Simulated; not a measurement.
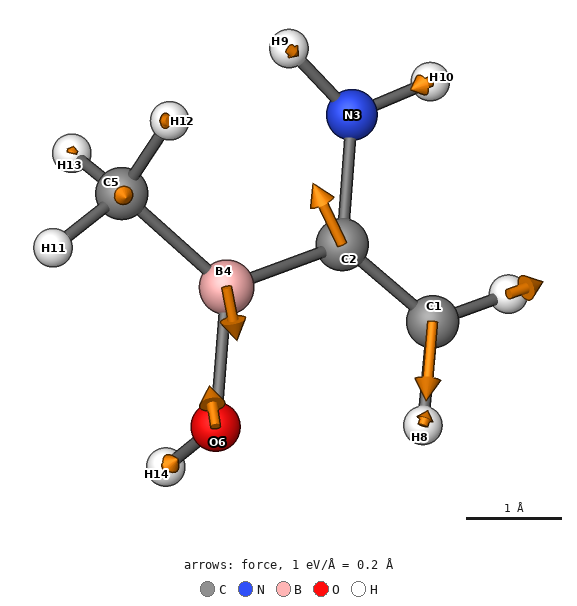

Starting geometry of C3H8BNO (coarse preliminary run) with the computed forces as orange arrows. Style: ball-and-stick. Shown at a tilt.

The start comes from a force field.

Method: RKS PBE-D4/def2-SVP.

The input:
```yaml
crystal:
  periodic: [false, false, false]
  atoms:
    - {symbol: C, position_ang: [-1.154500, -0.876500, 1.462900]}
    - {symbol: C, position_ang: [-0.304100, -0.641300, 0.485500]}
    - {symbol: N, position_ang: [0.360500, -1.760800, -0.083000]}
    - {symbol: B, position_ang: [0.074400, 0.832600, -0.043200]}
    - {symbol: C, position_ang: [1.081800, 1.070000, -1.198700]}
    - {symbol: O, position_ang: [-0.708000, 1.983700, 0.529500]}
    - {symbol: H, position_ang: [-1.387500, -1.826500, 1.820100]}
    - {symbol: H, position_ang: [-1.708500, 0.010400, 1.888300]}
    - {symbol: H, position_ang: [1.107300, -1.627300, -0.782700]}
    - {symbol: H, position_ang: [0.205900, -2.730800, 0.293800]}
    - {symbol: H, position_ang: [1.134800, 2.163300, -1.379300]}
    - {symbol: H, position_ang: [2.092300, 0.723900, -0.826500]}
    - {symbol: H, position_ang: [0.732300, 0.565400, -2.119900]}
    - {symbol: H, position_ang: [-1.539600, 2.084600, -0.017900]}
basis:
  gaussian: {orbitals: def2-SVP}
hamiltonian: {xc: pbe, dispersion: d4}
relax: {f_tol: 0.03, max_steps: 200}
```

Command:
```bash
dft run in.yaml --threads 4 --pin off --events-out ev --progress --plain --max-ram 10444MiB
```

Is this structure relaxed? If not, where do the atoms go?

It isn't relaxed: the largest force vector, on C1, is 4.35 eV/Å. The final displacements have little in common with the starting forces (cosine between the two patterns 0.21). After 12 geometry steps the energy has fallen by 27.8 kcal/mol. Largest force component: 3.4 eV/Å at the start, 0.023 eV/Å at the end. The atom that moves furthest after the best rigid fit is H14 (0.79 Å). Largest moves by element: H 0.79 Å, O 0.58 Å, N 0.27 Å, B 0.24 Å, C 0.16 Å. Some distances before and after: B4–O6 1.505 → 1.367 Å, C1–H7 1.041 → 1.103 Å, C1–C2 1.317 → 1.367 Å, C2–N3 1.421 → 1.385 Å. Among the angles between lasting bonds that change: H12–C5–H13 114.6° → 106.2°, C1–C2–N3 117.3° → 123.6°, B4–C5–H12 106.8° → 112.1°. Among other motions, groups turn about B4–O6 by about 85°, C2–B4 by about 25°.

The run behind this (14 atoms in its input) took 22 s (wall time) on 4 threads of Arm Neoverse V1. The host was shared with other jobs. The program was a development build.
